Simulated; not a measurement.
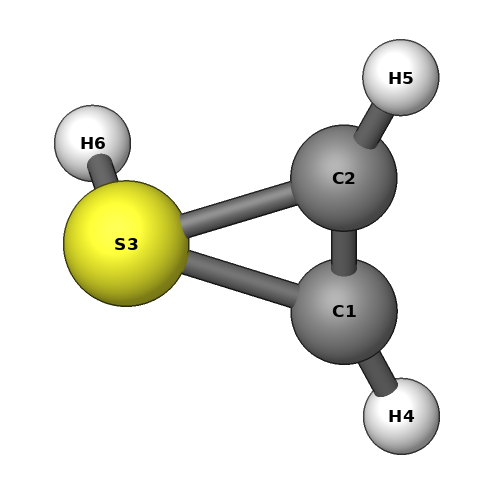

The questions are on Mulliken charges. Charge +1, singlet. The geometry was computed by an optimisation with PBE0-D4/def2-TZVP. No frequency run is at hand to confirm it as a minimum. Properties computed with RKS PBE0-D4/def2-TZVP.

List the Mulliken charges.

| atom | value (e) |
| --- | --- |
| C1 | −0.03 |
| C2 | −0.03 |
| S3 | 0.28 |
| H4 | 0.27 |
| H5 | 0.27 |
| H6 | 0.23 |

Mulliken values depend strongly on the basis set and can even reverse the polarity of a bond.

Timing: the PBE0-D4/def2-TZVP run behind this (6 atoms in its input) took 11 s (wall time) on 2 threads of Arm Neoverse V1. The host was shared, so the time is rough. The program was a development build.
